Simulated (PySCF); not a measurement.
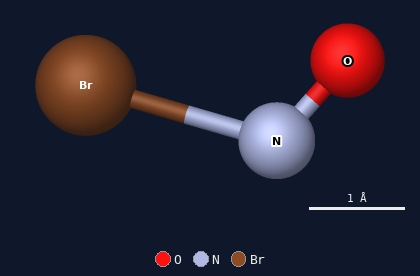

Figure 1. The input geometry (ball-and-stick view, seen on its broad side).

**Run report: NBrO, property calculation**

The run: property calculation of NBrO (nitrosyl bromide), SMILES O=NBr. Method and program: PBE0/6-31G*, RKS (PySCF 2.14.0).

The geometry comes from this level: PBE0-D4/def2-TZVP.

The input (calc.py)
```python
import numpy
from pyscf import gto, scf, dft, lo

mol = gto.M(
    atom=[
    ('O', (0.941780, -0.646800, 0.448530)),
    ('N', (-0.044940, -0.636480, -0.092930)),
    ('Br', (-0.896840, 1.283280, -0.355590)),
],
    basis='6-31g*',
    verbose=3,
    max_memory=1860,
)

calc0 = dft.RKS(mol, xc='pbe0')
calc0.conv_tol = 1e-10
calc0.grids.level = 4
calc0.kernel()
if not calc0.converged:
    calc0 = calc0.newton().run(calc0.mo_coeff, calc0.mo_occ)

e_final = calc0.e_tot
print(f'total energy: {e_final:.8f} hartree')
dip = calc0.dip_moment()
pop, q = calc0.mulliken_pop()
quad = calc0.quad_moment()
occ = calc0.mo_coeff[:, calc0.mo_occ > 0]
iaos = lo.vec_lowdin(lo.iao.iao(mol, occ), calc0.get_ovlp())
c = iaos.T @ calc0.get_ovlp() @ occ
pop_iao, q_iao = scf.hf.mulliken_pop(lo.iao.reference_mol(mol), (c * calc0.mo_occ[calc0.mo_occ > 0]) @ c.T, numpy.eye(c.shape[0]), verbose=0)
print('IAO charges', numpy.round(q_iao, 4))
```

Machine: 1 thread of Arm Neoverse V1, 24 GiB of memory available, shared host.

Launched with:
```bash
OMP_NUM_THREADS=1 python calc.py
```

Log
```
converged SCF energy = -2703.30350701607
total energy: -2703.30350702 hartree
Dipole moment(X, Y, Z, Debye):  1.15835, -1.65458,  0.45959
 ** Mulliken pop  **
pop of  0 O 1s            1.99749
pop of  0 O 2s            0.96248
pop of  0 O 3s            0.91986
pop of  0 O 2px           0.90839
pop of  0 O 2py           1.06721
pop of  0 O 2pz           0.83716
pop of  0 O 3px           0.33506
pop of  0 O 3py           0.54544
pop of  0 O 3pz           0.41836
pop of  0 O 3dxy          0.01151
pop of  0 O 3dyz          0.00345
pop of  0 O 3dz^2         0.00964
pop of  0 O 3dxz          0.01361
pop of  0 O 3dx2-y2       0.01059
pop of  1 N 1s            1.99777
pop of  1 N 2s            0.93273
pop of  1 N 3s            0.88107
pop of  1 N 2px           0.79345
pop of  1 N 2py           0.67070
pop of  1 N 2pz           0.62014
pop of  1 N 3px           0.16368
pop of  1 N 3py           0.41991
pop of  1 N 3pz           0.25860
pop of  1 N 3dxy          0.02512
pop of  1 N 3dyz          0.00796
pop of  1 N 3dz^2         0.01524
pop of  1 N 3dxz          0.02099
pop of  1 N 3dx2-y2       0.01848
pop of  2 Br 1s           1.99998
pop of  2 Br 2s           1.99957
pop of  2 Br 3s           1.99920
pop of  2 Br 4s           1.63617
pop of  2 Br 5s           0.34461
pop of  2 Br 2px          1.99978
pop of  2 Br 2py          1.99973
pop of  2 Br 2pz          1.99979
pop of  2 Br 3px          1.99609
pop of  2 Br 3py          1.99476
pop of  2 Br 3pz          1.99620
pop of  2 Br 4px          1.32328
pop of  2 Br 4py          1.09611
pop of  2 Br 4pz          1.33167
pop of  2 Br 5px          0.52747
pop of  2 Br 5py          0.30472
pop of  2 Br 5pz          0.56578
pop of  2 Br 3dxy         1.39009
pop of  2 Br 3dyz         1.39000
pop of  2 Br 3dz^2        1.39072
pop of  2 Br 3dxz         1.39087
pop of  2 Br 3dx2-y2      1.39008
pop of  2 Br 4dxy         0.58325
pop of  2 Br 4dyz         0.58353
pop of  2 Br 4dz^2        0.58293
pop of  2 Br 4dxz         0.58289
pop of  2 Br 4dx2-y2      0.58333
pop of  2 Br 5dxy         0.03319
pop of  2 Br 5dyz         0.02872
pop of  2 Br 5dz^2        0.02976
pop of  2 Br 5dxz         0.02683
pop of  2 Br 5dx2-y2      0.03281
 ** Mulliken atomic charges  **
charge of    0O =     -0.04025
charge of    1N =      0.17415
charge of    2Br =     -0.13390
Traceless quadrupole moment (Debye*A):

IAO charges [-0.0257  0.2063 -0.1806]
```

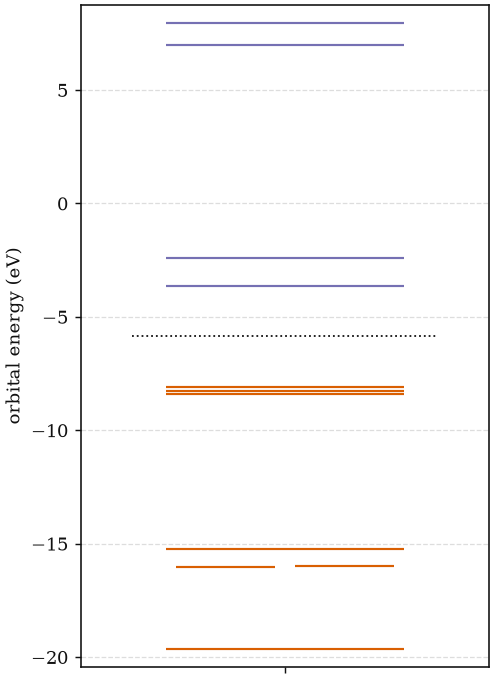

Figure 2. Orbital energies near the frontier; the dotted line parts filled from empty levels, and levels within 0.02 eV of each other stand side by side. Highest filled −8.08 eV, lowest empty −3.63 eV, 4.45 eV apart.

Summary

- outcome: converged
- total energy: −2703.303507 hartree
- basis functions: 60
- HOMO: −8.08 eV
- LUMO: −3.63 eV
- dipole moment: 2.07 D
- wall time: 5.7 s
- peak memory: 0.29 GiB
